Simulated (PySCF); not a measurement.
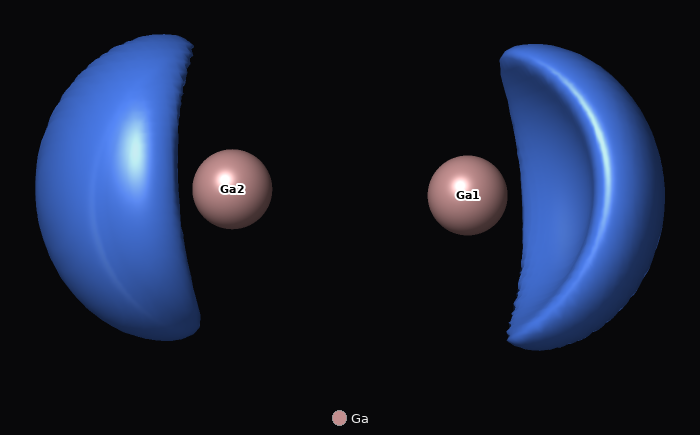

*Ga2 (triplet). Isosurface of the ELF at 0.8 (blue), seen from one side. Only the valence region is drawn (cores and ρ < 0.01 e/Å³ removed).*

Theory: PBE0/cc-pVTZ(-PP), non-relativistic Hamiltonian with scalar-relativistic core potentials where named, at a bond length of 2.709 Å in PySCF.

**Where are the electrons localised?**

The ELF exceeds this value in two lobes on Ga, pointing away from the bonds (non-bonding electrons).

Values along some short contacts:
Ga–Ga (2.71 Å): the ELF peaks at about 0.65 between the atoms.
